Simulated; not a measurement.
# C4H8O2S: energies up the ladder, part 2 of 4

The task, for C4H8O2S: energies up the ladder.

Gaussian bases. The steps go on from the part before.

**3. Relaxation, PBE0-D4/def2-TZVP**

Input file input.yaml:

```yaml
crystal:
  periodic: [false, false, false]
  atoms:
    - { symbol: C, position_ang: [-1.21868099, 0.77611151, 1.94778473] }
    - { symbol: C, position_ang: [-0.22932887, 1.34126079, 0.98130219] }
    - { symbol: C, position_ang: [-0.45202626, 1.54487849, -0.34115035] }
    - { symbol: C, position_ang: [0.53525096, 2.0794576, -1.3286734] }
    - { symbol: O, position_ang: [0.15470891, -1.41642821, -1.60032918] }
    - { symbol: S, position_ang: [0.75671824, -1.21219435, -0.25334231] }
    - { symbol: O, position_ang: [0.14296617, -1.9365043, 0.89541259] }
    - { symbol: H, position_ang: [-2.22036841, 0.65487094, 1.49036489] }
    - { symbol: H, position_ang: [-0.88401001, -0.22672162, 2.29752286] }
    - { symbol: H, position_ang: [-1.31538327, 1.41592801, 2.85017488] }
    - { symbol: H, position_ang: [0.76835805, 1.6004302, 1.38601411] }
    - { symbol: H, position_ang: [-1.44786742, 1.27637553, -0.74264924] }
    - { symbol: H, position_ang: [1.50573858, 2.33208355, -0.85700577] }
    - { symbol: H, position_ang: [0.71690941, 1.33061633, -2.1308233] }
    - { symbol: H, position_ang: [0.14519491, 2.98836552, -1.83473271] }
basis:
  gaussian: { orbitals: def2-TZVP }
hamiltonian:
  xc: pbe0
  dispersion: d4
relax:
  f_tol: 0.004
  max_steps: 150
```

Launch:

```console
$ dft run input.yaml --threads 4 --pin off --max-ram 10240MiB --backend cpu --events-out ev --progress --plain --runs-dir out
```

Standard output, cut to the lines that bear on the results:

```text
Warning: RAYON_NUM_THREADS=4 ignored (pool sized by the plan → 4); use --threads N
[...]
Functional definition: PBE0
[...]
1645 factors; their error is unknown
[...]
mean field -19197.30298140 eV, -705.4878721670 hartree, gradient 3.2e-5 eV, S^2 0.000000; 0 other end points of the search recorded, 0 dependent functions left out
[...]
reference -19197.30301493 eV, -705.4878733993 hartree; 32, 32 occupied and 239, 239 virtual orbitals, 1645 factors
[...]
Atom 10 at     0.726152     1.557637     1.369342 Å, force     0.000166    -0.000152    -0.000561 eV/Å
Atom 11 at    -1.346835     1.315665    -0.850249 Å, force     0.000260    -0.000205     0.000258 eV/Å
Atom 12 at     1.549632     2.413297    -0.727276 Å, force    -0.000074    -0.000085     0.000252 eV/Å
Atom 13 at     0.872285     1.545689    -2.116594 Å, force    -0.000365     0.000057     0.000496 eV/Å
Atom 14 at     0.253832     3.132371    -1.698379 Å, force    -0.000278     0.000053     0.000302 eV/Å
Dipole moment:     0.110161     0.475952    -0.149734 e Å
```

It took 12 min on 4 threads of Intel Xeon at 2.50GHz (Skylake/Cascade Lake), shared host; peak memory 0.96 GiB.

The steps of the relaxation:

| step | E - E(step 1) (eV) | largest force component (eV/Å) |
| --- | --- | --- |
| 1 | 0.0000 | 2.7537 |
| 2 | -0.0563 | 2.5894 |
| 3 | 0.1062 | 4.3873 |
| 4 | -0.1567 | 1.5507 |
| 5 | -0.1987 | 1.0139 |
| 6 | -0.1268 | 1.0280 |
| 7 | -0.2336 | 0.0453 |
| 8 | -0.2339 | 0.0646 |
| 9 | -0.2304 | 0.3250 |
| 10 | -0.2363 | 0.0449 |
| 11 | -0.2372 | 0.1211 |
| 12 | -0.2378 | 0.1699 |
| 13 | -0.2388 | 0.1388 |
| 14 | -0.2383 | 0.1411 |
| 15 | -0.2401 | 0.0442 |
| 16 | -0.2407 | 0.1389 |
| 17 | -0.2416 | 0.1146 |
| 18 | -0.2427 | 0.1249 |
| 19 | -0.2392 | 0.5097 |
| 20 | -0.2436 | 0.0673 |
| 21 | -0.2443 | 0.0390 |
| 22 | -0.2311 | 0.4969 |
| 23 | -0.2451 | 0.0313 |
| 24 | -0.2449 | 0.1684 |
| 25 | -0.2453 | 0.0354 |
| 26 | -0.2455 | 0.0739 |
| 27 | -0.2453 | 0.1838 |
| 28 | -0.2460 | 0.0357 |
| 29 | -0.2462 | 0.0423 |
| 30 | -0.2464 | 0.0898 |
| 31 | -0.2465 | 0.1085 |
| 32 | -0.2468 | 0.1271 |
| 33 | -0.2470 | 0.1256 |
| 34 | -0.2449 | 0.2019 |
| 35 | -0.2475 | 0.0287 |
| 36 | -0.2102 | 0.9575 |
| 37 | -0.2476 | 0.0225 |
| 38 | -0.2478 | 0.1133 |
| 39 | -0.2480 | 0.0855 |
| 40 | -0.2482 | 0.0688 |
| 41 | -0.2425 | 0.5300 |
| 42 | -0.2467 | 0.1854 |
| 43 | -0.2484 | 0.0374 |
| 44 | -0.2484 | 0.0666 |
| 45 | -0.2485 | 0.0481 |
| 46 | -0.2486 | 0.0195 |
| 47 | -0.2487 | 0.0300 |
| 48 | -0.2487 | 0.0162 |
| 49 | -0.2487 | 0.0143 |
| 50 | -0.2487 | 0.0136 |
| 51 | -0.2487 | 0.0023 |
| 52 | -0.2487 | 0.0087 |
| 53 | -0.2487 | 0.0058 |
| 54 | -0.2487 | 0.0011 |

Step 1 is the start. Steps 3, 6, 9, 14, 19, 22, 24, 27 and more were tried and not accepted.

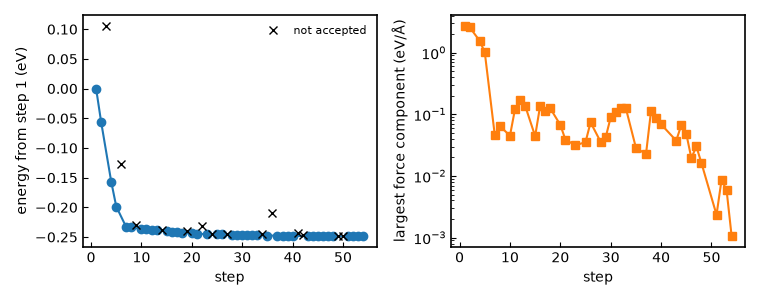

Energy and largest force along the relaxation.

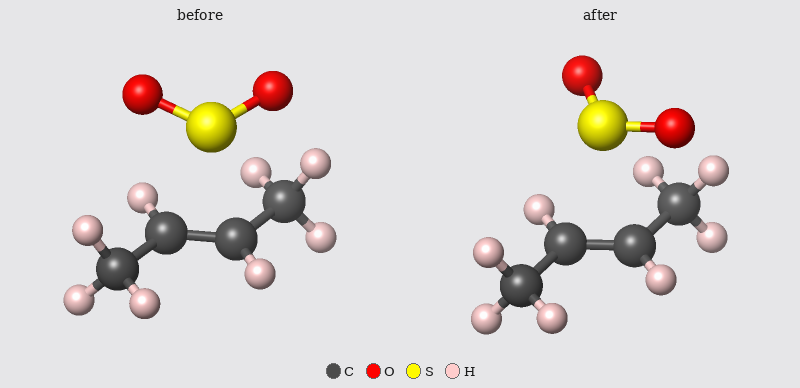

The structure before (left) and after (right) the relaxation, drawn at the same scale.

Before: Bond lengths: C1–C2 1.494 Å, C2–C3 1.356 Å, C3–C4 1.495 Å, O5–S6 1.489 Å, S6–O7 1.490 Å, C1–H8 1.108 Å, C1–H9 1.114 Å, C1–H10 1.110 Å, C2–H11 1.107 Å, C3–H12 1.107 Å, C4–H13 1.108 Å, C4–H14 1.112 Å, C4–H15 1.111 Å. Angles (14 of 19 angles, heavy atoms first): C1–C2–C3 125.4°, C2–C3–C4 126.1°, O5–S6–O7 117.6°, C1–C2–H11 116.7°, C3–C2–H11 118.0°, C2–C1–H8 111.9°, C2–C1–H9 110.2°, C2–C1–H10 111.4°, C2–C3–H12 117.7°, C4–C3–H12 116.2°, C3–C4–H13 112.2°, C3–C4–H14 110.1°, C3–C4–H15 111.2°, H8–C1–H9 107.6°.

After: Bond lengths: C1–C2 1.486 Å, C2–C3 1.334 Å, C3–C4 1.488 Å, O5–S6 1.435 Å, S6–O7 1.436 Å, C1–H8 1.091 Å, C1–H9 1.096 Å, C1–H10 1.094 Å, C2–H11 1.089 Å, C3–H12 1.089 Å, C4–H13 1.092 Å, C4–H14 1.095 Å, C4–H15 1.094 Å. Angles (14 of 19 angles, heavy atoms first): C1–C2–C3 125.2°, C2–C3–C4 125.1°, O5–S6–O7 117.7°, C1–C2–H11 116.5°, C3–C2–H11 118.3°, C2–C1–H8 111.7°, C2–C1–H9 110.5°, C2–C1–H10 110.9°, C2–C3–H12 118.3°, C4–C3–H12 116.6°, C3–C4–H13 111.6°, C3–C4–H14 111.1°, C3–C4–H15 110.9°, H8–C1–H9 108.4°.

[end of part 2 of 4]
